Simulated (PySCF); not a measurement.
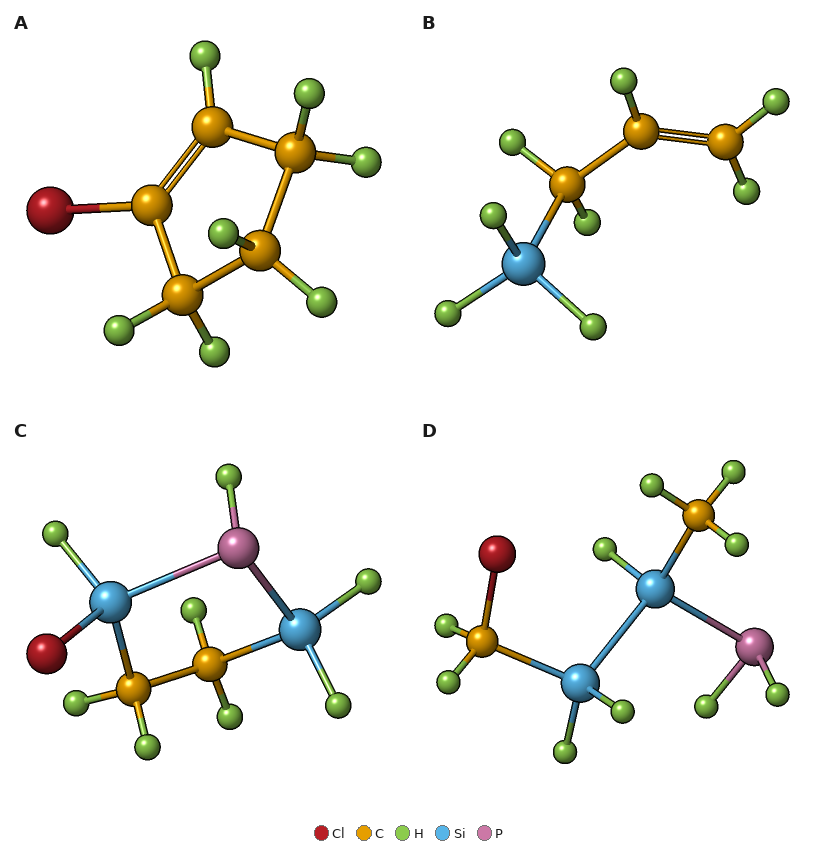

(Drawn from a calculation with PySCF.)

**Which panel belongs to which SMILES?**
(1) Cl[Si@@H]1CC[SiH2]P1
(2) C[Si@@H](P)[SiH2]CCl
(3) C=CC[SiH3]
(4) ClC1=CCCC1

A is (4), B is (3), C is (1), D is (2).

Cost: 4 timed runs behind this (inputs of 12 to 16 atoms) took 13 s to 2.9 min of wall time each, on one thread (processor not recorded).
